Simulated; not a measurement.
**Run report: ZrTiSe₄, geometry relaxation (part 1 of 3)**

ZrTiSe₄ (I4/mmm, 6 atoms in the cell), computed with DFT PBE, scalar-relativistic, plane waves, PAW, spin-polarised.

The structure was made by a generator, so it may or may not be a known phase. Figures and captions count atoms from 1; the log counts them from 0 in places.

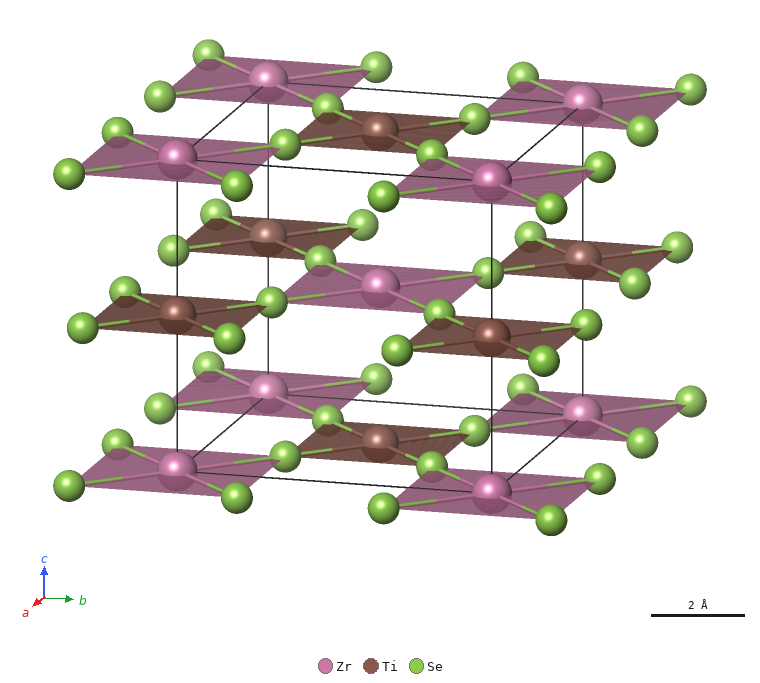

Fig. 1: The structure as given in the input (polyhedral view of the cell 2 times as large as that of the calculation, set on its symmetry axes, seen slightly off an axis; polyhedra are completed across the faces of the cell). An atom can appear more than once, as a periodic image.

## Results in brief

| quantity | value |
| --- | --- |
| outcome | converged |
| space group (tolerance 0.01 Å) | I4/mmm (139) |
| electrons treated | 88 |
| free energy | −28561.9748 eV |
| Fermi energy | 5.218 eV |
| gap on the k-point mesh | none (metallic) |
| net moment of the cell | −0.94 μB |
| integrated absolute moment | 1.65 μB |
| pressure | 0.01 GPa |
| final volume | 197.04 Å³ |
| largest force (length of the vector) at the end | 0.001 eV/Å |
| final cell | a = 6.366 Å, b = 6.366 Å, c = 6.366 Å, α = 112.50°, β = 112.50°, γ = 103.58° |
| hardware | 1 thread of Arm Neoverse V1, 24 GiB of memory available, shared host |
| wall time | 7.8 min |
| peak memory | 0.91 GiB |

## Notes

The electronic state found may not be the lowest one. Notes on the run: a screening estimate came out negative during mixing; some starting moments were not kept.

## Input
```yaml
crystal:
  lattice:
    - [-3.52926044, 3.52926044, 3.46934402]
    - [3.52926044, -3.52926044, 3.46934402]
    - [3.52926044, 3.52926044, -3.46934402]
  atoms:
    - { symbol: Zr, position: [0.0, 0.0, 0.0] }
    - { symbol: Ti, position: [0.5, 0.5, 0.0], spin: 1.0 }
    - { symbol: Se, position: [0.73327033, 0.73327033, 0.46654065] }
    - { symbol: Se, position: [0.26672967, 0.26672967, 0.53345935] }
    - { symbol: Se, position: [0.73327033, 0.26672967, 0.0] }
    - { symbol: Se, position: [0.26672967, 0.73327033, 0.0] }
basis:
  ecutwfc: 420
kpoints:
  mp_grid: { grid: [4, 4, 4] }
hamiltonian:
  xc: pbe
scf:
  occupations: { method: gaussian, width: 0.1 }
  lower_state_search: "off"
output:
  forces: true
  stress: true
  eigenvalues: true
  populations: true
magnetization:
  spin_polarized: true
relax:
  adjacent_minimum: "off"
  f_tol: 0.04
  max_steps: 70
  cell: { stress_tol: 0.4 }
```

Launch command:
```bash
dft run input.yaml --threads 1 --pin off --max-ram 2560MiB --backend cpu --events-out ev --progress --plain --runs-dir out
```

## What the program printed
```
Engine: dft, aarch64-unknown-linux-gnu
Pseudopotentials: kind: paw
Pseudopotential: Zr, paw, valence charge 12, recommended cutoff 420 eV (normal), Zr.paw
Pseudopotential: Ti, paw, valence charge 12, recommended cutoff 420 eV (normal), Ti.paw
Pseudopotential: Se, paw, valence charge 16, recommended cutoff 420 eV (normal), Se.paw
Functional definition: PBE
  parameter kappa = 0.804
  parameter beta = 0.06672455060314922
  exchange = pbe_x(kappa = kappa, mu = beta*pi^2/3)
  correlation = pbe_c(beta = beta)
Crystal: 6 atoms, lattice volume = 172.852 Å³
Basis set: ecut = 420 eV, 3407 PW (Γ), exchange–correlation on 90×90×90 points (8 copies of the dense FFT grid, shifted against one another)
Bands: 54, of which v1, the nominal top of the filled ones, is band 44 counted from 1 (43 counted from 0)
Symmetry: 16 space group operations
Space group: I4/mmm (ITA 139), of the structure as read, at distance tolerance 5.6e-5 Å
Magnetic group: BNS 139.531 (UNI 1191), of the structure as read, at distance tolerance 5.6e-5 Å
k-points: 13 of 64
Non-local potential: Zr, projectors of the file, l = 0: 3, l = 1: 2, l = 2: 2, l = 3: 2
Non-local potential: Ti, projectors of the file, l = 0: 3, l = 1: 2, l = 2: 3, l = 3: 1
Non-local potential: Se, projectors of the file, l = 0: 2, l = 1: 2, l = 2: 3, l = 3: 1
PAW form: soft (Blöchl's): semilocal exchange-correlation on the pseudo side does not see the compensation charge
PAW one-centre angular grid: Zr, 590 points (default); XC on 64 Gauss nodes
PAW one-centre angular grid: Ti, 590 points (default); XC on 64 Gauss nodes
PAW one-centre angular grid: Se, 590 points (default); XC on 64 Gauss nodes
Initial density: superposition of atomic densities (chi_scale 0.1, normalization cell, long waves kept (reshape's long-wave potential 0.00 eV rms))
Starting moments: Σ|m| = 1 μB on 1 of 6 sites
Initial wavefunctions: pseudopotential atomic-orbital guess
Functional: x = pbe(κ = 0.804, μ = 0.2195149727645171), c = pbe(β = 0.06672455060314922)
SCF iter   1: F=—  HF=-28564.923754 eV  |F-HF|=—  |Δ(HF+E_count)|=         —  Δρ=5.53e-2 (↑4.38e-2 ↓5.53e-2)  dr2=4.01e1  dr2_m=1.22e-1  M=0.637 μB ∫|m|=0.902 μB  β_m=0.30  ethr=3.10e-3  ⟨swp⟩=5.8  Hψ=4711  notcnv=0
preconditioner: auto → Kerker (q_TF=auto, 2.438 Å⁻¹)  [metal: Δε(μ)=0.008 eV  Ē_g=6.396 eV  σ=0.100 eV  W_gap=0.04  n_scr=42 (ndim 8)  ℏωp=16.0 eV  f_vac=0.100  D(μ)=10.54/eV (n_scr^D=86)]
spin=Collinear: Kerker preconditioning applied to the charge; magnetization (m = ρ↑ − ρ↓) channel mixes plain (no charge-response kernel on spin).
SCF iter   2: F=—  HF=-28562.573435 eV  |F-HF|=—  |Δ(HF+E_count)|=    2.35e0  Δρ=3.72e-2 (↑3.72e-2 ↓1.65e-2)  dr2=4.59e0  dr2_m=3.38e-1  M=0.248 μB ∫|m|=0.397 μB  β_m=0.30  ethr=3.10e-3  ⟨swp⟩=3.6  Hψ=3165  notcnv=0  defer=54
SCF iter   3: F=—  HF=-28561.969461 eV  |F-HF|=—  |Δ(HF+E_count)|=   6.04e-1  Δρ=1.87e-2 (↑1.87e-2 ↓1.26e-2)  dr2=1.04e0  dr2_m=1.23e-1  M=0.386 μB ∫|m|=0.507 μB  β_m=0.30  ethr=3.10e-3  ⟨swp⟩=3.0  Hψ=2108  notcnv=0  defer=48
SCF iter   4: F=—  HF=-28561.732822 eV  |F-HF|=—  |Δ(HF+E_count)|=   2.37e-1  Δρ=1.27e-2 (↑7.11e-3 ↓1.27e-2)  dr2=1.28e0  dr2_m=4.19e-2  M=0.376 μB ∫|m|=0.561 μB  β_m=0.30  ethr=1.18e-3  ⟨swp⟩=3.0  Hψ=2869  notcnv=0  defer=41
SCF iter   5: F=—  HF=-28561.730078 eV  |F-HF|=—  |Δ(HF+E_count)|=   2.74e-3  Δρ=1.62e-2 (↑1.62e-2 ↓5.11e-3)  dr2=1.41e0  dr2_m=6.47e-2  M=0.302 μB ∫|m|=0.393 μB  β_m=0.30  ethr=1.18e-3  ⟨swp⟩=3.0  Hψ=1998  notcnv=0  defer=45
SCF iter   6: F=—  HF=-28561.607285 eV  |F-HF|=—  |Δ(HF+E_count)|=   1.23e-1  Δρ=4.93e-3 (↑4.93e-3 ↓3.71e-3)  dr2=4.06e-2  dr2_m=2.52e-2  M=0.310 μB ∫|m|=0.404 μB  β_m=0.30  ethr=1.18e-3  ⟨swp⟩=2.6  Hψ=1841  notcnv=0  defer=48
SCF iter   7: F=—  HF=-28561.682007 eV  |F-HF|=—  |Δ(HF+E_count)|=   7.47e-2  Δρ=1.02e-2 (↑6.89e-3 ↓1.02e-2)  dr2=1.01e0  dr2_m=7.18e-3  M=0.318 μB ∫|m|=0.445 μB  β_m=0.30  ethr=4.61e-5  ⟨swp⟩=2.2  Hψ=2755  notcnv=0  defer=51
SCF iter   8: F=—  HF=-28561.618588 eV  |F-HF|=—  |Δ(HF+E_count)|=   6.34e-2  Δρ=2.94e-3 (↑2.94e-3 ↓2.55e-3)  dr2=6.84e-3  dr2_m=1.11e-2  M=0.289 μB ∫|m|=0.367 μB  β_m=0.30  ethr=4.61e-5  ⟨swp⟩=2.2  Hψ=2758  notcnv=0  defer=51
SCF iter   9: F=—  HF=-28561.624643 eV  |F-HF|=—  |Δ(HF+E_count)|=   6.06e-3  Δρ=3.51e-3 (↑9.42e-4 ↓3.51e-3)  dr2=4.15e-2  dr2_m=6.42e-3  M=0.270 μB ∫|m|=0.346 μB  β_m=0.30  ethr=7.77e-6  ⟨swp⟩=2.1  Hψ=2807  notcnv=0  defer=49
Mixer restart at iter 9: flushing history
spin-set hold released at iteration 9 (site moments contracting): the magnetisation degrees of freedom join the quasi-Newton model from the next iteration; the mixer history was flushed
SCF iter  10: F=—  HF=-28561.623775 eV  |F-HF|=—  |Δ(HF+E_count)|=   8.68e-4  Δρ=2.24e-3 (↑2.24e-3 ↓1.36e-3)  dr2=2.60e-3  dr2_m=4.88e-3  M=0.272 μB ∫|m|=0.330 μB  β_m=0.34  ethr=7.77e-6  ⟨swp⟩=2.0  Hψ=2413  notcnv=0  defer=49
SCF iter  11: F=—  HF=-28561.625050 eV  |F-HF|=—  |Δ(HF+E_count)|=   1.28e-3  Δρ=1.55e-3 (↑1.25e-3 ↓1.55e-3)  dr2=1.46e-3  dr2_m=2.99e-3  M=0.262 μB ∫|m|=0.312 μB  β_m=0.15  ethr=2.96e-6  ⟨swp⟩=2.0  Hψ=2008  notcnv=0  defer=49
SCF iter  12: F=—  HF=-28561.626138 eV  |F-HF|=—  |Δ(HF+E_count)|=   1.09e-3  Δρ=1.17e-3 (↑1.17e-3 ↓1.06e-3)  dr2=4.90e-4  dr2_m=1.91e-3  M=0.254 μB ∫|m|=0.295 μB  β_m=0.37  ethr=1.66e-6  ⟨swp⟩=1.5  Hψ=1461  notcnv=0  defer=49
SCF iter  13: F=—  HF=-28561.628351 eV  |F-HF|=—  |Δ(HF+E_count)|=   2.21e-3  Δρ=3.95e-4 (↑3.85e-4 ↓3.95e-4)  dr2=1.56e-4  dr2_m=2.32e-4  M=0.225 μB ∫|m|=0.245 μB  β_m=0.64  ethr=5.57e-7  ⟨swp⟩=2.1  Hψ=2163  notcnv=0  defer=49
SCF iter  14: F=—  HF=-28561.629170 eV  |F-HF|=—  |Δ(HF+E_count)|=   8.19e-4  Δρ=1.75e-4 (↑1.03e-4 ↓1.75e-4)  dr2=7.18e-5  dr2_m=2.68e-5  M=0.188 μB ∫|m|=0.194 μB  β_m=0.82  ethr=1.77e-7  ⟨swp⟩=3.0  Hψ=2590  notcnv=0  defer=46
SCF iter  15: F=—  HF=-28561.629459 eV  |F-HF|=—  |Δ(HF+E_count)|=   2.89e-4  Δρ=1.25e-4 (↑9.61e-5 ↓1.25e-4)  dr2=4.69e-5  dr2_m=1.55e-5  M=0.153 μB ∫|m|=0.155 μB  β_m=0.91  ethr=8.16e-8  ⟨swp⟩=2.3  Hψ=2580  notcnv=0  defer=46
SCF iter  16: F=—  HF=-28561.629583 eV  |F-HF|=—  |Δ(HF+E_count)|=   1.24e-4  Δρ=8.07e-5 (↑8.07e-5 ↓6.94e-5)  dr2=1.66e-5  dr2_m=7.40e-6  M=0.111 μB ∫|m|=0.113 μB  β_m=0.96  ethr=5.33e-8  ⟨swp⟩=2.6  Hψ=2559  notcnv=0  defer=46
SCF iter  17: F=—  HF=-28561.629652 eV  |F-HF|=—  |Δ(HF+E_count)|=   6.92e-5  Δρ=6.43e-5 (↑6.43e-5 ↓3.68e-5)  dr2=1.20e-5  dr2_m=3.27e-6  M=0.078 μB ∫|m|=0.079 μB  β_m=0.93  ethr=1.88e-8  ⟨swp⟩=2.7  Hψ=2571  notcnv=0  defer=46
SCF iter  18: F=—  HF=-28561.629686 eV  |F-HF|=—  |Δ(HF+E_count)|=   3.37e-5  Δρ=3.61e-5 (↑3.12e-5 ↓3.61e-5)  dr2=6.80e-6  dr2_m=1.38e-6  M=0.048 μB ∫|m|=0.049 μB  β_m=0.90  ethr=1.36e-8  ⟨swp⟩=2.7  Hψ=2574  notcnv=0  defer=46
SCF iter  19: F=—  HF=-28561.629697 eV  |F-HF|=—  |Δ(HF+E_count)|=   1.09e-5  Δρ=3.12e-5 (↑3.12e-5 ↓1.69e-5)  dr2=2.78e-6  dr2_m=7.96e-7  M=0.031 μB ∫|m|=0.032 μB  β_m=0.95  ethr=7.73e-9  ⟨swp⟩=2.3  Hψ=2528  notcnv=0  defer=46
SCF iter  20: F=—  HF=-28561.629704 eV  |F-HF|=—  |Δ(HF+E_count)|=   6.93e-6  Δρ=2.99e-5 (↑2.99e-5 ↓1.16e-5)  dr2=5.94e-6  dr2_m=3.04e-7  M=0.016 μB ∫|m|=0.017 μB  β_m=0.92  ethr=3.15e-9  ⟨swp⟩=2.7  Hψ=2576  notcnv=0  defer=46
iter 21 did not close the SCF: its close was put off for a magnetic moment that had not settled (scf_convergence_deferred on its scf_iter line)
SCF iter  21: F=-28561.629706 eV  HF=-28561.629706 eV  |F-HF|=1.08e-7  |Δ(HF+E_count)|=   2.48e-6  Δρ=6.63e-6 (↑6.52e-6 ↓6.63e-6)  dr2=6.68e-8  dr2_m=6.00e-8  M=0.003 μB ∫|m|=0.004 μB  β_m=0.96  ethr=1.14e-10  ⟨swp⟩=8.8  Hψ=6638  notcnv=0
iter 22 did not close the SCF: its close was put off for a magnetic moment that had not settled (scf_convergence_deferred on its scf_iter line)
SCF iter  22: F=-28561.629707 eV  HF=-28561.629707 eV  |F-HF|=2.23e-8  |Δ(HF+E_count)|=   3.66e-7  Δρ=2.55e-6 (↑2.55e-6 ↓2.30e-6)  dr2=2.32e-8  dr2_m=6.43e-9  M=0.001 μB ∫|m|=0.001 μB  β_m=0.98  ethr=7.59e-11  ⟨swp⟩=3.3  Hψ=5182  notcnv=0
iter 23 did not close the SCF: its close was put off for a magnetic moment that had not settled (scf_convergence_deferred on its scf_iter line)
SCF iter  23: F=-28561.629707 eV  HF=-28561.629707 eV  |F-HF|=2.10e-9  |Δ(HF+E_count)|=   4.11e-8  Δρ=1.44e-6 (↑9.93e-7 ↓1.44e-6)  dr2=1.11e-8  dr2_m=9.82e-10  M=-0.000 μB ∫|m|=0.000 μB  β_m=0.99  ethr=2.63e-11  ⟨swp⟩=2.2  Hψ=4284  notcnv=0
SCF iter  24: F=-28561.629707 eV  HF=-28561.629707 eV  |F-HF|=1.22e-9  |Δ(HF+E_count)|=   7.64e-9  Δρ=2.53e-7 (↑2.08e-7 ↓2.53e-7)  dr2=8.45e-10  dr2_m=2.70e-11  M=-0.000 μB ∫|m|=0.000 μB  ethr=1.26e-11  ⟨swp⟩=1.8  Hψ=4000  notcnv=0
WARN: the starting moments were not kept: the SCF closed with an absolute magnetisation of 7.9e-5 μB, where they sum to 1 μB in size (1 site). That is at most 0.1 of that sum. Measured as dr2_m measures the in/out step, that magnetisation stands 6.5e-10 eV from none, at or under the dr2_threshold of 1.0e-7 eV: it is no larger than a step whose dr2_m would equal this threshold. The system may hold no moment; this SCF shows only that its start led to no more than that. To try another start: raise the starting moments (crystal.atoms[].spin, magnetization.per_species, magnetization.initial_magnetization, or on a non-collinear deck that types none of these the spinor_matrix: blocks that start its atoms; where the total moment is fixed, keep their sum and leave initial_magnetization as it is; typed ones take the place of any that the run laid by itself, positive ones on a crystal's lanthanoids without a Hubbard term where scf.initial_density.shell_occupations: [] is typed) or, if the notice of its spin-set hold's release reads "site moments contracting" or "site moments show no strong build", lengthen the hold (scf.mixing.spin_hold: { on: { confirm: 4 } }). Each may lead to a state that holds a moment. A second SCF, from the converged charge density, with the starting moments and any scf.initial_density.shell_occupations laid on it anew, would have followed, and was not run: the deck does not ask for one (magnetization.retry_lost_moments is false, the default). To let it run, set magnetization.retry_lost_moments: true and run the deck again, where that key's refused combinations let it; where memory then withholds it, that run's warning says so.
SCF 1 converged in 24 iterations: F = -28561.629707 eV  dr2 = 8.45e-10
  greatest PAW one-centre occupation: 1.000 electrons in one spin orbital (limit 2), on the Se atom at site 5 (counted from 0), in its partial waves of l = 2
relax step   1: F+E_penalty+E_count = -28561.62970677 eV  Δ(F+E_penalty+E_count) = +0.000e0 eV  max|allowed force component| = 1.035e0 eV/Å  Δτ_max = 0.0000 Å  P = +2.184 GPa  Ω = 172.852 Å³  (24 SCF iters, dr2 threshold 1.00e-7 eV, accepted)
Crystal: 6 atoms, lattice volume = 175.839 Å³
Basis set: ecut = 420 eV, 3447 PW (Γ), exchange–correlation on 90×90×90 points (8 copies of the dense FFT grid, shifted against one another)
Initial density: handed on by an earlier stage of this run
Starting moments: Σ|m| = 1 μB on 1 of 6 sites; this step starts from the density that it was given
Initial wavefunctions: those handed on with the density
```
